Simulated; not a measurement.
The crystal is ZnCdTeSe (zincblende [001] superlattice).

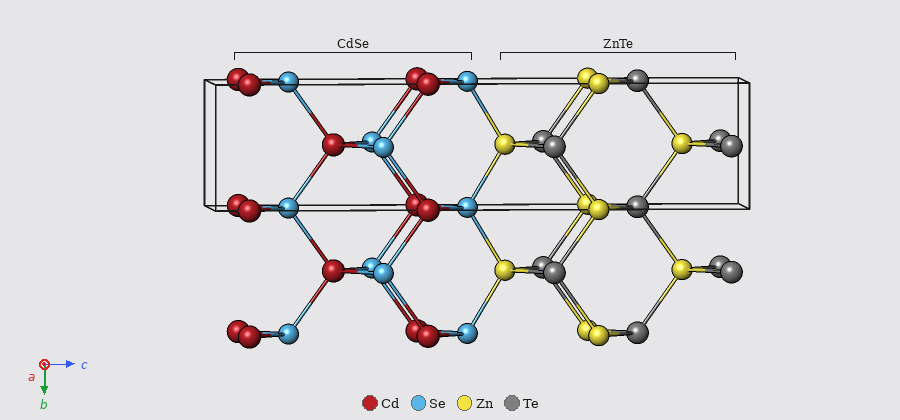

The structure (cadmium red, selenium blue, zinc yellow, tellurium grey). 1×2×1 cells are drawn. Some periodic images of atoms are drawn too.

The cell holds 12 atoms: 3 Cd, 3 Se, 3 Zn and 3 Te. Its edges and angles: a = 4.249 Å, b = 4.236 Å, c = 17.996 Å, α = 90.0°, β = 90.0°, γ = 90.0°. It derives from CdSe. Regions: CdSe, 6 atoms (3 Cd and 3 Se); ZnTe, 6 atoms (3 Zn and 3 Te). The structure's axis is c.

```xyz
12
Lattice="4.2493 0.0000 0.0000 0.0000 4.2361 0.0000 0.0000 0.0000 17.9960" Properties=species:S:1:pos:R:3 pbc="T T T"
Cd    0.0000    0.0000    0.8417
Se    2.1246    0.0000    2.3453
Cd    2.1246    2.1180    3.8590
Se    0.0000    2.1180    5.3559
Cd    0.0000    0.0000    6.8662
Se    2.1246    0.0000    8.3747
Zn    2.1246    2.1180    9.6381
Te    0.0000    2.1180   11.1218
Zn    0.0000    0.0000   12.6165
Te    2.1246    0.0000   14.1088
Zn    2.1246    2.1180   15.6099
Te    0.0000    2.1180   17.0894
```

The structure was relaxed with LDA. The runs that relaxed it are not among those shown. Spin-orbit coupling is left out unless a run names it. PAW set soft_2, made with PBE.

Gaps computed with an electronic-structure code without a self-energy: LDA 0.51 eV, LDA+SOC 0.32 eV and HSE06 1.64 eV.

**Question.** What gap should G0W0 on LDA give (4×4×2 mesh, 966 empty bands, screening to 120 eV, default PAW files)?

About 1.33 eV: on its mesh the run moves the gap from 0.51 eV by +0.83 eV. Among the scalar-relativistic levels given, HSE06 is nearest (+0.31 eV). Spin-orbit coupling is not in that value; its −0.19 eV at the LDA level would bring it to about 1.14 eV. Bands and cutoff are finite, so the gap is not at the basis limit. The miss can reach some tenths of an eV and take either sign; the mesh is an error of its own. The 4×4×2 mesh is coarse for this cell (its supercell is 17 Å along the shortest edge). The RPA ε∞ on it, from the LDA start, is 14.11, 19.85 and 25.78; such meshes misread the long-range screening, most where the gap is narrow. The many-body steps are scalar-relativistic: spin-orbit coupling is not in them.

Wall times in the study that this comes from, which may hold more runs than are used here (ZnCdTeSe, 12 atoms, cutoff 420 eV), all on 1 × NVIDIA H100 80GB HBM3 (shared by up to 6 runs) with 3 threads of AMD EPYC 7R13 (Zen 3), shared host:

| run | level | k-mesh | empty bands | screening cutoff | frequencies | wall time |
| --- | --- | --- | --- | --- | --- | --- |
| SCF and bands | LDA | 6×6×2 | – | – | – | 19 s |
| G0W0 | LDA | 4×4×2 | 966 | 120 eV | contour deformation | 3.4 min |
| SCF and bands | HSE06 | 4×4×2 | – | – | – | 1.9 min |
| SCF and bands | LDA, spin-orbit | 6×6×2 | – | – | – | 21 s |

[Paths, hosts, dates, memory and timing lines, banners, echoed tables and standing remarks are left out of the program output.]

[Logs are printed without paths, hosts, clocks, repeated set-up lines and the standing remarks that a program may print on its own settings, such as how far it seeks lower states.]

[Runs of the session that timed out or met a known fault of the program may be left out.]

[Cells called generated may have been cut or substituted from an entry of the Crystallography Open Database or the Materials Project.]

[Hosts, paths, dates, database ids (printed as entryN), source tags and the programs' standing remarks are cut or masked in the printed files.]
